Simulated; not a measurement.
# BCl₂H₆NSi₂ (SMILES BN([SiH3])[SiH](Cl)Cl): what the fields show

```tsv
atom	x (Å)	y (Å)	z (Å)
B	0.4785	0.7529	0.6109
Cl	-3.6572	0.5441	1.2104
Cl	-2.7787	0.4610	-1.9918
N	-0.7310	0.0823	0.3035
Si	-0.7324	-1.7029	0.3589
Si	-2.1470	1.0024	-0.1100
H	1.4583	0.0995	0.8969
H	0.5326	1.9617	0.5880
H	-0.3888	-2.1507	1.7368
H	-2.0968	-2.1732	-0.0080
H	0.2685	-2.2235	-0.6127
H	-1.8714	2.4512	-0.0716
```

Geometry: PBE0-D4/def2-SVP.

All numbers below come from isolated molecule in a Gaussian basis; Kohn-Sham density functional theory, functional PBE0.

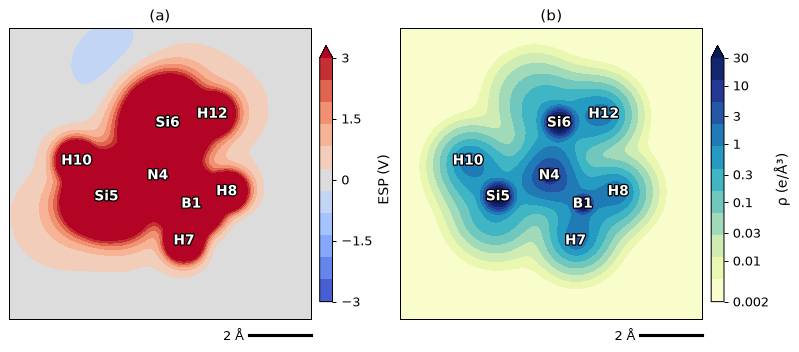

Figure 1. (a) molecular electrostatic potential; (b) electron density on the plane of atoms N4, Si5 and H10.

> Interpret the plot.

Atoms in the plane: B, N, Si and H. B–N (1.42 Å): ρ is about 1.8 e/Å³ halfway. Si–N (1.74 Å): ρ at the midpoint is about 1.1 e/Å³. B–H (1.21 Å): the density is about 1.2 e/Å³ at the midpoint. Si–N (1.79 Å): ρ at the midpoint is about 0.97 e/Å³. Si–H (1.48 Å): ρ is about 0.82 e/Å³ halfway. In this plane, outside the dense part of the molecule, the potential is most negative (−0.4 V) near Cl3, which lies off the plane.

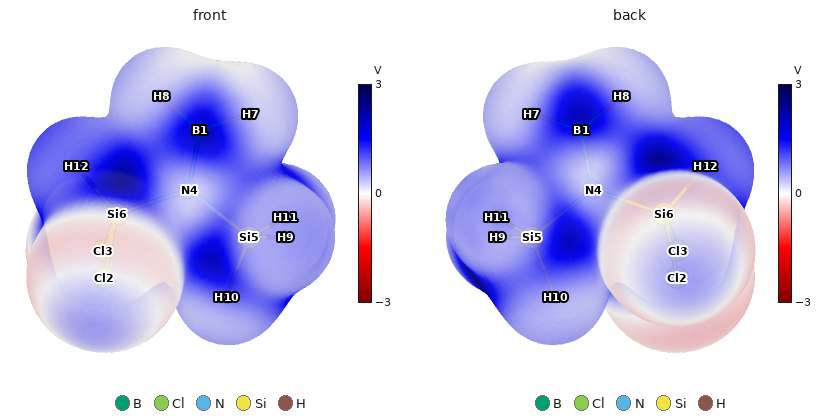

Figure 2. The molecular electrostatic potential painted on the density surface at 0.004 e/bohr³, seen from the front and from behind; the colour scale runs from red (negative) to blue (positive).

> Which sites attract a positive test charge, and which a negative one?

A positive charge is drawn to the negative regions and a negative charge to the positive ones. The most negative region (about −0.3 V, or −7 kcal/mol for a unit charge) lies over Cl2 and Cl3, the most positive (about +2.3 V, or +53 kcal/mol for a unit charge) over Si5 and Si6. Cl2 shows a σ-hole: about +0.6 V, or +14 kcal/mol for a unit charge at the tip opposite its bond, against about −0.2 V on its flanks. Cl3 shows a σ-hole: about +0.6 V, or +14 kcal/mol for a unit charge at the tip opposite its bond, against about −0.2 V on its flanks.

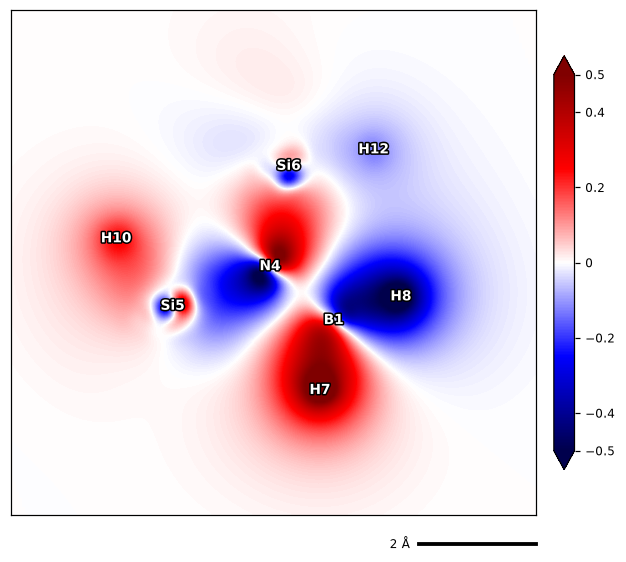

Figure 3. The HOMO−1 on the plane of atoms N4, Si6 and H12 (values in Å⁻³ᐟ²; the overall sign is arbitrary).

> What is the character of this orbital?

It lies mainly on B1 (about 25 %), H7 (about 20 %), H8 (about 20 %), N4 (about 10 %) and Si5 (about 5 %). Its energy is −9.17 eV.

A run of the calculation behind this (12 atoms in its input) took 9 s of wall time on 2 threads of Arm Neoverse V2. The command was `dft run input.yaml --threads 2 --pin off --max-ram 6090MiB --events-out events.jsonl --progress --plain --runs-dir runs`. The host was shared, so the time is rough. The program was a development build.
